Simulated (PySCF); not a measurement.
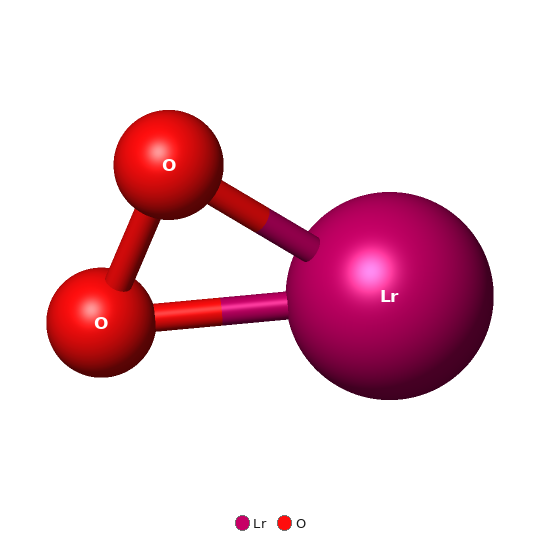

State: charge −1, singlet. Computed geometry: PBE0/RSC97/def2-SVP with core potentials optimisation. Properties computed with RKS-based PBE0, Lr Stuttgart RSC 1997 with ECP60, O def2-SVP; scalar-relativistic core potentials; density fitting (PySCF 2.14.0).

> What is the harmonic zero-point energy?

11.1 kJ/mol.

> Give the ideal-gas entropy at 298 K (rigid rotor, harmonic) at this level.

280.1 J/(mol K).

> What is the HOMO energy (Kohn–Sham orbital)?

−0.21 eV.

> Give the mean static polarisability at this level.

133.8 bohr³.

This isn't the lowest structure that the search found: a singlet minimum of C2v symmetry lies 107 kJ/mol lower at the level of the geometry.

One of the runs behind this, made with PySCF (3 atoms in its input), took 23 s (wall time) on 4 threads (processor not recorded).
